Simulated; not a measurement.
## Run report: MoS₂, geometry relaxation

The run: geometry relaxation of MoS₂ (slab, 6 atoms in the cell). Method and program: DFT, PBE, dispersion d3bj, plane waves, PAW, PAW set soft_1.

The input holds or restrains some coordinates. Forces given for the steps count only the free coordinates.

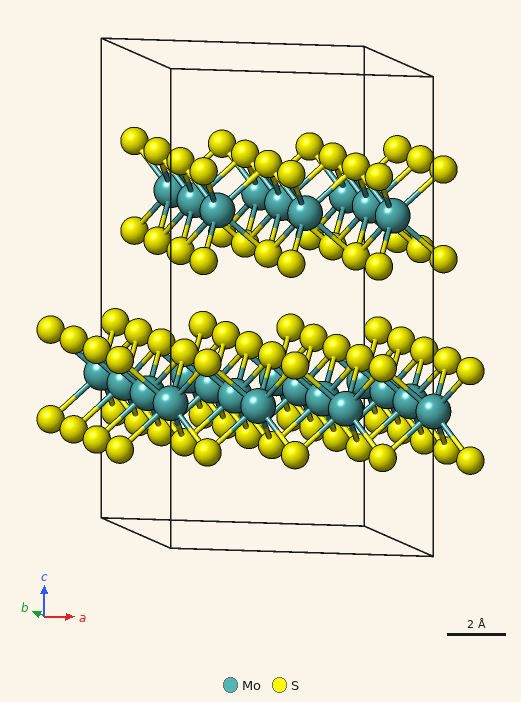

The starting structure (ball-and-stick view of the 3 × 3 repeat of the cell, with the vacuum cut short, seen slightly off an axis; bonded neighbours outside the cell are drawn too). An atom can appear more than once, as a periodic image. Near neighbours in the periodic cell (some may lie outside the picture): Mo has 6 S at 2.40 Å; S has 3 Mo at 2.40 Å.

## Input file
```yaml
crystal:
  lattice:
    - [3.1540358824, 0.0, 0.0]
    - [-1.5770179412, 2.7314751986, 0.0]
    - [0.0, 0.0, 23.7698271232]
  atoms:
    - { symbol: Mo, position: [0.0, 0.0, 0.2552513516], spin: 2.0 }
    - { symbol: S, position: [0.3333333333, 0.6666666667, 0.3211176775] }
    - { symbol: S, position: [0.3333333333, 0.6666666667, 0.1893156385] }
    - { symbol: Mo, position: [0.6666666667, 1.5, 0.5341699844] }
    - { symbol: S, position: [0.3333333333, 0.8333333333, 0.6001053746] }
    - { symbol: S, position: [0.3333333333, 0.8333333333, 0.468303503] }
basis:
  ecutwfc: 420
kpoints:
  mp_grid: { grid: [9, 9, 1] }
hamiltonian:
  xc: pbe
  pseudopotentials: { kind: paw, paw: { folder: soft_1 } }
  dispersion: d3bj
scf:
  occupations: { method: gaussian, width: 0.05 }
  max_iter: 50
output:
  forces: true
  eigenvalues: true
relax:
  adjacent_minimum: "off"
  f_tol: 0.003
  max_steps: 20
  constraints: [{ site: 2 }, { sites: [0, 1, 3, 4, 5], fix: xy }]
efield:
  axis: 3
  dipole_correction: true
  ramp_width: 0.04
```

Machine: 1 thread of Intel Xeon (Sapphire Rapids), 32 GiB of memory available, shared host.

Command:
```bash
dft run input.yaml --threads 1 --pin off --max-ram 3072MiB --backend cpu --events-out ev --progress --plain --runs-dir out
```

## Output
```
Error: inconsistent input (magnetization.spin_polarized): false but per-atom `spin:`, `per_species`, `initial_magnetization`, `magnetic_field`, or `spin_locking` is set
```

## What the run reported

```tsv
quantity	value
outcome	refused by the program
```

## What went wrong

The input was spoiled on purpose: a moment without spin polarisation (`magnetization` and `crystal.atoms[0].spin`). The program refused the input: “inconsistent input (magnetization.spin_polarized): false but per-atom `spin:`, `per_species`, `initial_magnetization`, `magnetic_field`, or `spin_locking` is set”

Time and hardware: the run behind this (6 atoms in its input) lasted 0.04 s of wall time on one thread of Intel Xeon Platinum 8488C (Sapphire Rapids). The machine was shared, and the program was a development build.
